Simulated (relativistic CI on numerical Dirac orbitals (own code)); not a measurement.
# Os³⁺: relativistic CI calculation

- system: Os³⁺.
- method: Dirac-Coulomb-Breit CI, KLI orbitals optimised for each configuration, model QED (radiative potential, 1s self-energy scaled to tabulated hydrogen-like ionisation energies), valence Slater integrals scaled by 0.9, multiplet model of core-to-valence dipole absorption in a parametric crystal field (relativistic CI on numerical Dirac orbitals, in-house)

Input file:
```
atom Os  Z=76  charge=3  electrons=73
nucleus A=192  rms_radius_fm=5.4126
hamiltonian dirac-coulomb  breit=on  qed=on  c_scale=1
orbitals kli  potential=per-configuration
slater_scale 0.9
correlation none
mixing on
configurations
  [Xe] 4f14 5d5
  [Kr] 4d10 4f14 5s2 5p5 5d6
end
absorption O2,3 T=80 lorentz=1 gauss=0.3
crystal_field Oh 10Dq=24650
```

Hardware: 1 CPU thread, shared host.

The program writes its results to a structured record and prints no log; tables and figures of this report are taken from that record.

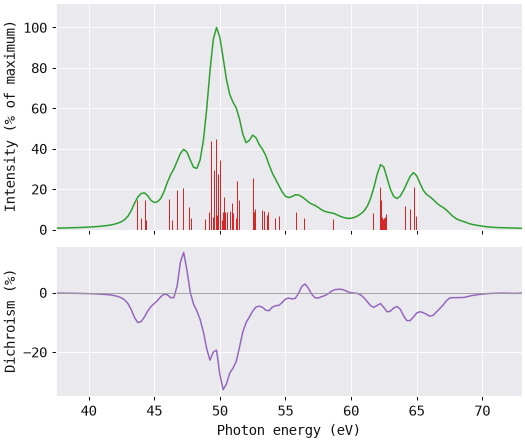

O₂,₃ X-ray absorption of Os³⁺, [Xe] 4f¹⁴ 5d⁵, in a field of Oh symmetry with 10Dq = 24,650 cm⁻¹. Sticks are the strongest transitions, on a scale of their own. Multiplet model: relativistic Dirac–Coulomb–Breit theory, one configuration a step, Slater integrals scaled by 0.9, 80 K, Voigt broadening (Lorentzian 1 eV, Gaussian 0.3 eV full widths), computed with a radial Dirac CI code. Dichroism is for the ground state at zero temperature, magnetised by an exchange field of 10 meV on Sz. The main maxima lie at 44.2 eV (18), 47.3 eV (40), 49.8 eV (100), 52.5 eV (47), 55.9 eV (17), 62.3 eV (32) and 64.8 eV (28), heights in % of the largest; the centroid is at 53.3 eV. The ground state has S = 0.74. The circular dichroism (Δm = −1 less Δm = +1) is largest at 50.2 eV, −33 % of the isotropic maximum. The magnetised ground state has ⟨Lz⟩ = −0.74 and ⟨Sz⟩ = −0.21.

Results in brief:

- outcome: converged
- CPU time: 1.9 s

Notes:

To bear in mind: free-ion energies, so absolute edge positions are off by a few eV from solids; core and valence shell share one n, so the strongest features autoionise and are far broader and can lie several eV off in experiment.
